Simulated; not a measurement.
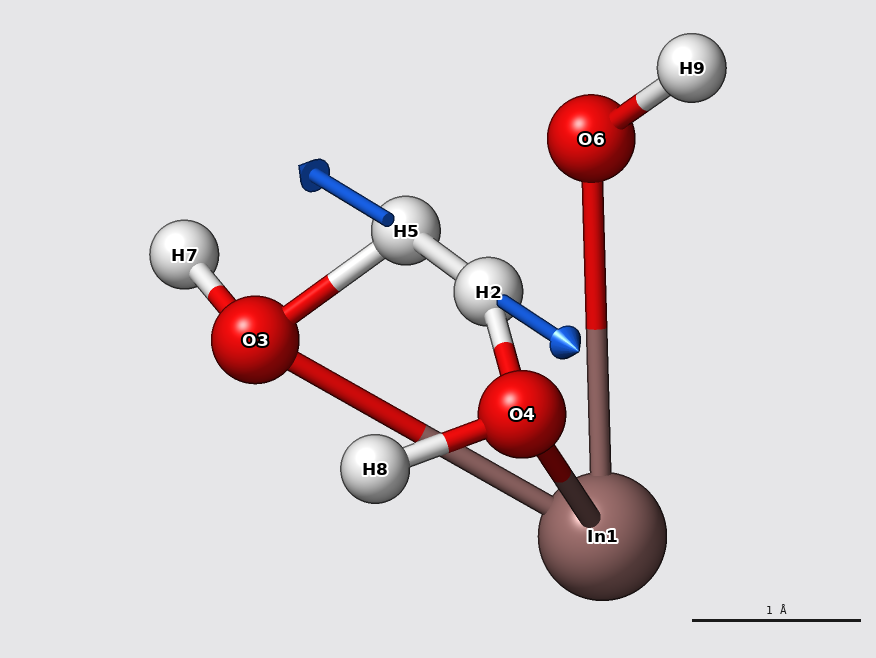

Arrows show the forces on the atoms, 0.2 Å of arrow for 1 eV/Å; forces under a tenth of the largest aren't drawn. Level of theory: PBE0-D4/def2-SVP.

> Along which bond is the force strongest?

H2–H5, now 0.996 Å: the forces push its atoms apart, so a first step downhill lengthens it.

List the force components in the frame of the picture (x right, y up, z towards the viewer), in eV/Å.

```json
{"atom": "In1", "Fx": "0.11", "Fy": "−0.07", "Fz": "−0.26"}
{"atom": "H2", "Fx": "2.29", "Fy": "−1.51", "Fz": "4.08"}
{"atom": "O3", "Fx": "−0.01", "Fy": "0.00", "Fz": "−0.01"}
{"atom": "O4", "Fx": "−0.02", "Fy": "0.00", "Fz": "0.03"}
{"atom": "H5", "Fx": "−2.70", "Fy": "1.64", "Fz": "−3.74"}
{"atom": "O6", "Fx": "0.31", "Fy": "−0.06", "Fz": "−0.10"}
{"atom": "H7", "Fx": "0.01", "Fy": "−0.01", "Fz": "0.01"}
{"atom": "H8", "Fx": "0.02", "Fy": "0.00", "Fz": "0.00"}
{"atom": "H9", "Fx": "0.00", "Fy": "0.01", "Fz": "−0.01"}
```

Time and hardware: the PBE0-D4/def2-SVP run behind this (9 atoms in its input) took 44 s of wall time on 4 threads of Intel Xeon Platinum 8488C. Launch command: `dft run in.yaml --threads 4 --pin off --events-out ev --progress --plain --max-ram 9574MiB`. The host was shared, and the program was a development build.
